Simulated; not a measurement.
# Electronic density of states of amorphous Al₂O₃ at 2.87 g/cm³ by PBEsol, PBE, r²SCAN and HSE06

Amorphous Al₂O₃ at 2.87 g/cm³. The cell has 90 atoms. It was melted and quenched with a classical force field, then relaxed with PBE. The same atoms were then run with PBEsol, PBE, r²SCAN and HSE06, each at the Γ point alone. Each curve has its zero at its own highest filled level.

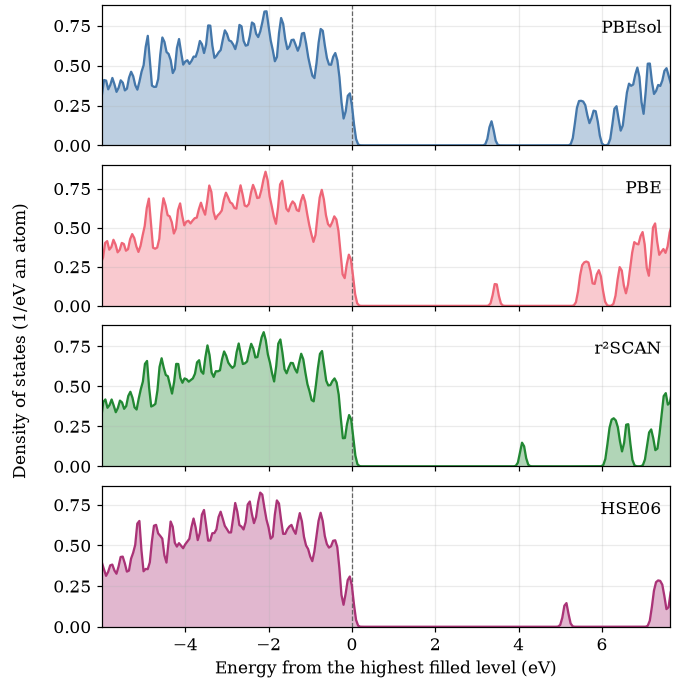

| functional | gap (eV) |
| --- | --- |
| PBEsol | 3.34 |
| PBE | 3.45 |
| r²SCAN | 4.09 |
| HSE06 | 5.13 |

The lone PBEsol peak at 3.3 eV is a single level: the Γ point catches only the bottom of that band here and with the other functionals, and more k-points would fill the empty stretch above it. From PBEsol to HSE06 the gap grows by 1.79 eV, from 3.34 to 5.13 eV.

Unless a measurement is named, the values are calculated.

Wall times of the underlying runs (SCF and DOS, Al2O3, 90 atoms, k-mesh 1×1×1), all on 4 threads of Arm Neoverse V1, shared host:

| level | cutoff | wall time |
| --- | --- | --- |
| PBE | 420 eV | 16 s |
| HSE06 | 420 eV | 3.4 min |
| r2SCAN | 500 eV | 38 s |
| PBEsol | 420 eV | 16 s |
